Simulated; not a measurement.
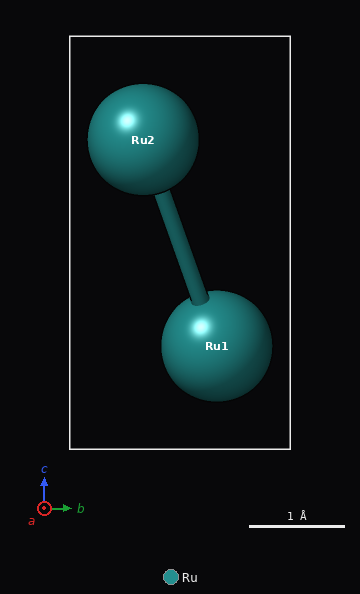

**Figure 1.** The starting structure (ball-and-stick view of the cell of the calculation, along the a axis; atoms are numbered from 1 in the order of the input). An atom can appear more than once, as a periodic image. Near neighbours in the periodic cell (some may lie outside the picture): Ru has 12 Ru at 2.67 to 2.68 Å.

**Run report: Ru, geometry relaxation (part 1 of 2)**

Ru (P6₃/mmc, 2 atoms in the cell), computed with DFT, PBEsol, PAW with the program's default frozen-core files, scalar-relativistic, no spin polarisation.

The structure was built on a prototype by a generator; it need not be a known phase. It belongs to a series of runs on one base structure; here: bulk cell relaxed. Figures and captions count atoms from 1; the log counts them from 0 in places.

**Log**
```
Engine: dft, x86_64-unknown-linux-gnu
Pseudopotentials: kind: paw
Pseudopotential: Ru, paw, valence charge 16, recommended cutoff 420 eV (normal), Ru.paw
Functional definition: PBEsol
  exchange = pbesol_x
  correlation = pbesol_c
Crystal: 2 atoms, lattice volume = 27.140 Å³
Basis set: ecut = 420 eV, 549 PW (Γ), exchange–correlation on 36×36×60 points (8 copies of the dense FFT grid, shifted against one another)
Bands: 20, of which v1, the nominal top of the filled ones, is band 16 counted from 1 (15 counted from 0)
Symmetry: 24 space group operations
Space group: P63/mmc (ITA 194), of the structure as read, at distance tolerance 3.0e-5 Å
k-points: 240 of 3610
Non-local potential: Ru, projectors of the file, l = 0: 3, l = 1: 2, l = 2: 2, l = 3: 1
PAW form: soft (Blöchl's): semilocal exchange-correlation on the pseudo side does not see the compensation charge
PAW frozen core: Ru, regenerated for the run's functional, and the local potential with it (the file was generated under x = pbe(κ = 0.804, μ = 0.2195149727645171), c = pbe(β = 0.06672455060314922))
PAW one-centre angular grid: Ru, 590 points (default); XC on 64 Gauss nodes
Initial density: superposition of atomic densities (neutral atoms: chi_scale 0, normalization atom), corrected by the library's trained network
Initial wavefunctions: pseudopotential atomic-orbital guess
Functional: x = pbesol(κ = 0.804, μ = 0.12345679012345678), c = pbesol(β = 0.046)
SCF iter   1: F=—  HF=-11632.992281 eV  |F-HF|=—  |Δ(HF+E_count)|=         —  Δρ=1.06e-2  dr2=1.98e-2  ethr=1.77e-3  ⟨swp⟩=5.0  Hψ=18823  notcnv=0
preconditioner: auto → none  [metal: Δε(μ)=0.011 eV  Ē_g=5.865 eV  σ=0.050 eV  W_gap=0.06  n_scr=8 (ndim 8)  ℏωp=28.5 eV  f_vac=0.000  D(μ)=1.31/eV (n_scr^D=10)  sad-step TF]
SCF iter   2: F=—  HF=-11632.989318 eV  |F-HF|=—  |Δ(HF+E_count)|=   2.96e-3  Δρ=5.53e-3  dr2=4.98e-3  ethr=6.17e-5  ⟨swp⟩=2.0  Hψ=11210  notcnv=0
SCF iter   3: F=—  HF=-11632.988358 eV  |F-HF|=—  |Δ(HF+E_count)|=   9.60e-4  Δρ=3.33e-4  dr2=8.93e-6  ethr=1.56e-5  ⟨swp⟩=2.0  Hψ=7093  notcnv=0
SCF iter   4: F=—  HF=-11632.988344 eV  |F-HF|=—  |Δ(HF+E_count)|=   1.42e-5  Δρ=6.69e-5  dr2=7.45e-7  ethr=2.79e-8  ⟨swp⟩=2.0  Hψ=8670  notcnv=0
iter 5 did not close the SCF: its close was put off for the readings that it lacked (scf_convergence_deferred on its scf_iter line)
SCF iter   5: F=-11632.988344 eV  HF=-11632.988344 eV  |F-HF|=4.93e-9  |Δ(HF+E_count)|=   8.81e-8  Δρ=9.30e-6  dr2=1.15e-8  ethr=2.33e-9  ⟨swp⟩=2.0  Hψ=7775  notcnv=0
SCF iter   6: F=-11632.988344 eV  HF=-11632.988344 eV  |F-HF|=5.20e-10  |Δ(HF+E_count)|=   1.78e-9  Δρ=2.39e-6  dr2=8.15e-10  ethr=3.58e-11  ⟨swp⟩=1.8  Hψ=14638  notcnv=0
SCF 1 converged in 6 iterations: F = -11632.988344 eV  dr2 = 8.15e-10
  greatest PAW one-centre occupation: 0.998 electrons in one spin orbital (limit 2), on the Ru atom at site 1 (counted from 0), in its partial waves of l = 0
relax step   1: F+E_penalty+E_count = -11632.98834365 eV  Δ(F+E_penalty+E_count) = +0.000e0 eV  max|allowed force component| = 2.313e-18 eV/Å  Δτ_max = 0.0000 Å  P = -6.310 GPa  Ω = 27.140 Å³  (6 SCF iters, dr2 threshold 1.00e-7 eV, accepted)
Crystal: 2 atoms, lattice volume = 26.074 Å³
Basis set: ecut = 420 eV, 523 PW (Γ), exchange–correlation on 36×36×60 points (8 copies of the dense FFT grid, shifted against one another)
Initial density: handed on by an earlier stage of this run
Initial wavefunctions: those handed on with the density
iter 1 solved again at ethr=7.58e-6 eV; its pass at ethr=3.10e-3 eV (dr2=2.43e-3 eV) is discarded
SCF iter   1: F=—  HF=-11632.991576 eV  |F-HF|=—  |Δ(HF+E_count)|=         —  Δρ=4.17e-3  dr2=2.29e-3  ethr=7.58e-6  ⟨swp⟩=2.0  Hψ=29625  notcnv=0
preconditioner: auto → none  [metal: Δε(μ)=0.008 eV  Ē_g=6.176 eV  σ=0.050 eV  W_gap=0.04  n_scr=8 (ndim 8)  ℏωp=29.1 eV  f_vac=0.000  D(μ)=1.44/eV (n_scr^D=22)]
SCF iter   2: F=—  HF=-11632.991331 eV  |F-HF|=—  |Δ(HF+E_count)|=   2.45e-4  Δρ=1.91e-3  dr2=3.21e-4  ethr=7.17e-6  ⟨swp⟩=2.1  Hψ=6394  notcnv=0
SCF iter   3: F=—  HF=-11632.991365 eV  |F-HF|=—  |Δ(HF+E_count)|=   3.39e-5  Δρ=3.93e-4  dr2=2.34e-5  ethr=1.00e-6  ⟨swp⟩=2.0  Hψ=7523  notcnv=0
SCF iter   4: F=—  HF=-11632.991346 eV  |F-HF|=—  |Δ(HF+E_count)|=   1.88e-5  Δρ=5.44e-5  dr2=1.49e-7  ethr=7.30e-8  ⟨swp⟩=2.0  Hψ=6934  notcnv=0
iter 5 did not close the SCF: its close was put off for the readings that it lacked (scf_convergence_deferred on its scf_iter line)
SCF iter   5: F=-11632.991346 eV  HF=-11632.991346 eV  |F-HF|=1.47e-10  |Δ(HF+E_count)|=   3.80e-8  Δρ=4.43e-6  dr2=1.64e-9  ethr=4.66e-10  ⟨swp⟩=2.3  Hψ=7240  notcnv=0
SCF iter   6: F=-11632.991346 eV  HF=-11632.991346 eV  |F-HF|=4.18e-11  |Δ(HF+E_count)|=  1.33e-10  Δρ=1.26e-6  dr2=1.46e-10  ethr=5.11e-12  ⟨swp⟩=1.3  Hψ=14357  notcnv=0
SCF 2 converged in 6 iterations: F = -11632.991346 eV  dr2 = 1.46e-10
relax step   2: F+E_penalty+E_count = -11632.99134618 eV  Δ(F+E_penalty+E_count) = -3.003e-3 eV  max|allowed force component| = 9.946e-17 eV/Å  Δτ_max = 0.0000 Å  P = +8.284 GPa  Ω = 26.074 Å³  energy of the carried Pulay correction = +2.941e-4 eV  (6 SCF iters, dr2 threshold 2.00e-7 eV, accepted)
Crystal: 2 atoms, lattice volume = 26.699 Å³
Basis set: ecut = 420 eV, 537 PW (Γ), exchange–correlation on 36×36×60 points (8 copies of the dense FFT grid, shifted against one another)
iter 1 solved again at ethr=1.83e-6 eV; its pass at ethr=3.10e-3 eV (dr2=5.85e-4 eV) is discarded
SCF iter   1: F=—  HF=-11633.016407 eV  |F-HF|=—  |Δ(HF+E_count)|=         —  Δρ=2.24e-3  dr2=6.70e-4  ethr=1.83e-6  ⟨swp⟩=2.0  Hψ=29495  notcnv=0
preconditioner: auto → none  [metal: Δε(μ)=0.014 eV  Ē_g=5.975 eV  σ=0.050 eV  W_gap=0.07  n_scr=8 (ndim 8)  ℏωp=28.7 eV  f_vac=0.000  D(μ)=1.50/eV (n_scr^D=22)]
SCF iter   2: F=—  HF=-11633.016352 eV  |F-HF|=—  |Δ(HF+E_count)|=   5.48e-5  Δρ=1.03e-3  dr2=9.50e-5  ethr=1.83e-6  ⟨swp⟩=2.1  Hψ=6445  notcnv=0
SCF iter   3: F=—  HF=-11633.016338 eV  |F-HF|=—  |Δ(HF+E_count)|=   1.35e-5  Δρ=2.03e-4  dr2=6.61e-6  ethr=2.97e-7  ⟨swp⟩=2.0  Hψ=7664  notcnv=0
iter 4 did not close the SCF: its close was put off for the readings that it lacked (scf_convergence_deferred on its scf_iter line)
SCF iter   4: F=-11633.016338 eV  HF=-11633.016338 eV  |F-HF|=2.03e-8  |Δ(HF+E_count)|=   3.39e-7  Δρ=2.67e-5  dr2=3.81e-8  ethr=2.06e-8  ⟨swp⟩=2.1  Hψ=7082  notcnv=0
iter 5 did not close the SCF: its close was put off for the readings that it lacked (scf_convergence_deferred on its scf_iter line)
SCF iter   5: F=-11633.016338 eV  HF=-11633.016338 eV  |F-HF|=2.73e-11  |Δ(HF+E_count)|=   1.45e-8  Δρ=1.95e-6  dr2=3.21e-10  ethr=1.19e-10  ⟨swp⟩=2.3  Hψ=7752  notcnv=0
SCF iter   6: F=-11633.016338 eV  HF=-11633.016338 eV  |F-HF|=7.28e-12  |Δ(HF+E_count)|=  3.27e-11  Δρ=2.95e-7  dr2=1.32e-11  ethr=1.00e-12  ⟨swp⟩=1.3  Hψ=13884  notcnv=0
SCF 3 converged in 6 iterations: F = -11633.016338 eV  dr2 = 1.32e-11
relax step   3: F+E_penalty+E_count = -11633.01633791 eV  Δ(F+E_penalty+E_count) = -2.499e-2 eV  max|allowed force component| = 1.064e-16 eV/Å  Δτ_max = 0.0000 Å  P = -0.817 GPa  Ω = 26.699 Å³  energy of the carried Pulay correction = +1.209e-4 eV  (6 SCF iters, dr2 threshold 2.00e-7 eV, accepted)
Crystal: 2 atoms, lattice volume = 26.633 Å³
iter 1 solved again at ethr=2.04e-8 eV; its pass at ethr=3.10e-3 eV (dr2=6.52e-6 eV) is discarded
SCF iter   1: F=—  HF=-11633.016566 eV  |F-HF|=—  |Δ(HF+E_count)|=         —  Δρ=1.97e-4  dr2=6.94e-6  ethr=2.04e-8  ⟨swp⟩=3.0  Hψ=25621  notcnv=0
preconditioner: auto → none  [metal: Δε(μ)=0.012 eV  Ē_g=5.997 eV  σ=0.050 eV  W_gap=0.06  n_scr=8 (ndim 8)  ℏωp=28.8 eV  f_vac=0.000  D(μ)=1.49/eV (n_scr^D=22)]
SCF iter   2: F=—  HF=-11633.016537 eV  |F-HF|=—  |Δ(HF+E_count)|=   2.84e-5  Δρ=8.63e-5  dr2=6.81e-7  ethr=2.04e-8  ⟨swp⟩=2.0  Hψ=6607  notcnv=0
iter 3 did not close the SCF: its close was put off for the readings that it lacked (scf_convergence_deferred on its scf_iter line)
SCF iter   3: F=-11633.016538 eV  HF=-11633.016538 eV  |F-HF|=3.08e-9  |Δ(HF+E_count)|=   1.01e-7  Δρ=2.14e-5  dr2=5.29e-8  ethr=2.13e-9  ⟨swp⟩=1.4  Hψ=5632  notcnv=0
iter 4 did not close the SCF: its close was put off for the readings that it lacked (scf_convergence_deferred on its scf_iter line)
SCF iter   4: F=-11633.016538 eV  HF=-11633.016538 eV  |F-HF|=1.27e-10  |Δ(HF+E_count)|=   1.18e-8  Δρ=1.88e-6  dr2=1.98e-10  ethr=1.65e-10  ⟨swp⟩=2.2  Hψ=7292  notcnv=0
iter 5 did not close the SCF: its close was put off for the readings that it lacked (scf_convergence_deferred on its scf_iter line)
SCF iter   5: F=-11633.016538 eV  HF=-11633.016538 eV  |F-HF|=5.46e-12  |Δ(HF+E_count)|=  1.73e-10  Δρ=2.21e-7  dr2=5.02e-12  ethr=1.00e-12  ⟨swp⟩=2.4  Hψ=8135  notcnv=0
SCF iter   6: F=-11633.016538 eV  HF=-11633.016538 eV  |F-HF|=5.46e-12  |Δ(HF+E_count)|=  1.82e-12  Δρ=3.71e-8  dr2=7.96e-14  ethr=1.00e-12  ⟨swp⟩=1.0  Hψ=10560  notcnv=0
SCF 4 converged in 6 iterations: F = -11633.016538 eV  dr2 = 7.96e-14
relax step   4: F+E_penalty+E_count = -11633.01653757 eV  Δ(F+E_penalty+E_count) = -1.997e-4 eV  max|allowed force component| = 9.830e-17 eV/Å  Δτ_max = 0.0000 Å  P = +0.051 GPa  Ω = 26.633 Å³  energy of the carried Pulay correction = +1.389e-4 eV  (6 SCF iters, dr2 threshold 2.00e-7 eV, accepted)
Crystal: 2 atoms, lattice volume = 26.637 Å³
iter 1 solved again at ethr=3.13e-10 eV; its pass at ethr=3.10e-3 eV (dr2=1.00e-7 eV) is discarded
SCF iter   1: F=—  HF=-11633.016565 eV  |F-HF|=—  |Δ(HF+E_count)|=         —  Δρ=1.68e-5  dr2=4.76e-8  ethr=3.13e-10  ⟨swp⟩=3.1  Hψ=25708  notcnv=0
preconditioner: auto → none  [metal: Δε(μ)=0.011 eV  Ē_g=5.996 eV  σ=0.050 eV  W_gap=0.06  n_scr=8 (ndim 8)  ℏωp=28.8 eV  f_vac=0.000  D(μ)=1.50/eV (n_scr^D=22)]
iter 2 did not close the SCF: its close was put off for the readings that it lacked (scf_convergence_deferred on its scf_iter line)
SCF iter   2: F=-11633.016538 eV  HF=-11633.016538 eV  |F-HF|=1.46e-10  |Δ(HF+E_count)|=   2.73e-5  Δρ=7.33e-6  dr2=5.48e-9  ethr=1.49e-10  ⟨swp⟩=2.0  Hψ=6670  notcnv=0
iter 3 did not close the SCF: its close was put off for the readings that it lacked (scf_convergence_deferred on its scf_iter line)
SCF iter   3: F=-11633.016538 eV  HF=-11633.016538 eV  |F-HF|=5.46e-11  |Δ(HF+E_count)|=  8.37e-11  Δρ=1.59e-6  dr2=3.36e-10  ethr=1.71e-11  ⟨swp⟩=1.5  Hψ=6534  notcnv=0
iter 4 did not close the SCF: its close was put off for the readings that it lacked (scf_convergence_deferred on its scf_iter line)
SCF iter   4: F=-11633.016538 eV  HF=-11633.016538 eV  |F-HF|=3.64e-12  |Δ(HF+E_count)|=  2.36e-11  Δρ=2.25e-7  dr2=2.90e-12  ethr=1.05e-12  ⟨swp⟩=2.1  Hψ=6921  notcnv=0
iter 5 did not close the SCF: its close was put off for the readings that it lacked (scf_convergence_deferred on its scf_iter line)
SCF iter   5: F=-11633.016538 eV  HF=-11633.016538 eV  |F-HF|=1.82e-12  |Δ(HF+E_count)|=    0.00e0  Δρ=1.93e-8  dr2=2.79e-14  ethr=1.00e-12  ⟨swp⟩=1.0  Hψ=4800  notcnv=0
SCF iter   6: F=-11633.016538 eV  HF=-11633.016538 eV  |F-HF|=0.00e0  |Δ(HF+E_count)|=  1.82e-12  Δρ=5.37e-9  dr2=3.31e-15  ethr=1.00e-12  ⟨swp⟩=1.4  Hψ=10722  notcnv=0
SCF 5 converged in 6 iterations: F = -11633.016538 eV  dr2 = 3.31e-15
relax step   5: F+E_penalty+E_count = -11633.01653788 eV  Δ(F+E_penalty+E_count) = -3.082e-7 eV  max|allowed force component| = 8.327e-17 eV/Å  Δτ_max = 0.0000 Å  P = -0.001 GPa  Ω = 26.637 Å³  energy of the carried Pulay correction = +1.378e-4 eV  (6 SCF iters, dr2 threshold 1.53e-8 eV, accepted)
Initial wavefunctions: pseudopotential atomic-orbital guess (no wavefunctions were taken with the density)
iter 1 solved again at ethr=1.43e-8 eV; its pass at ethr=3.10e-3 eV (dr2=4.57e-6 eV) is discarded
```

Run time: the run behind this (2 atoms in its input) took 15 s of wall time on 2 threads of Intel Xeon Platinum 8488C (Sapphire Rapids), with a peak memory of 0.44 GiB. The command was `dft run input.yaml --threads 2 --pin off --max-ram 4096MiB --backend cpu --events-out ev --progress --plain --runs-dir out`. The host was shared, so the time is rough. The program was a development build.
